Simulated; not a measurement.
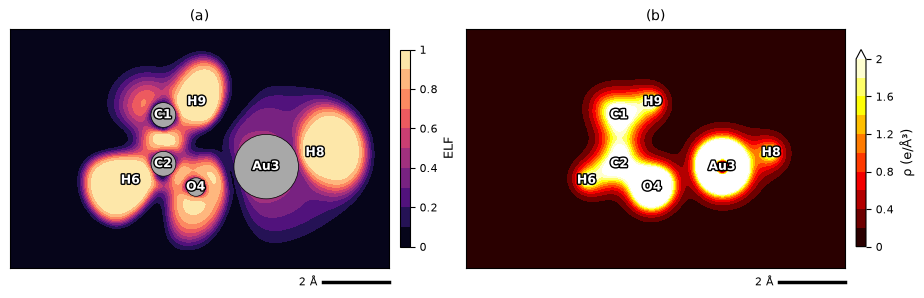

Figure 1: C$_{2}$H$_{5}$AuO. (a) electron localisation function; (b) electron density on the plane of atoms C2, C1 and H9. Grey discs cover the atomic cores in the ELF map.

Geometry: PBE0-D3(BJ)/def2-SVP; core potentials replace the inner electrons of Au.

Theory: isolated molecule in a Gaussian basis; Kohn-Sham density functional theory, functional PBE0.

```xyz
9

C    -0.8790   -0.5184    0.9935
C     0.5743   -0.2969    0.7990
Au    0.0526    1.5991   -1.6258
O     1.0748    0.4047   -0.0578
H    -1.0919   -1.5979    0.9219
H     1.2595   -0.8220    1.5026
H    -1.1562   -0.2149    2.0167
H    -0.6514    2.4381   -2.7263
H    -1.4703    0.0394    0.2541
```

Read the bonding off the picture.

- The plane passes through C, Au, O and H nuclei.
- C–O (1.22 Å): ρ is about 3.3 e/Å³ halfway; the ELF peaks at about 0.85 between the atoms: a multiple bond.
- C–C (1.48 Å): the density is about 1.8 e/Å³ at the midpoint; the ELF peaks at about 1 between the atoms (localised, covalent bonding).
- Au–O (2.22 Å): the density is about 0.47 e/Å³ at the midpoint; the ELF peaks at about 0.90 in the valence shell of O, 0.6 Å from its nucleus, and drops to about 0.10 between the two atoms.
- C–H (1.10 Å): ρ at the midpoint is about 2 e/Å³; the ELF climbs to about 1 towards the hydrogen, as it does in any bond to H; an ordinary covalent bond to hydrogen.
- Au–H (1.55 Å): the density is about 2.4 e/Å³ at the midpoint; the ELF climbs to about 1 towards the hydrogen.

Run time: the run behind this (9 atoms in its input) took 11 s (wall time) on 2 threads of Intel Xeon at 2.5 GHz (Skylake/Cascade Lake). The command was `dft run input.yaml --threads 2 --pin off --max-ram 4350MiB --events-out events.jsonl --progress --plain --runs-dir runs`. The host was shared with other jobs. The program was a development build.
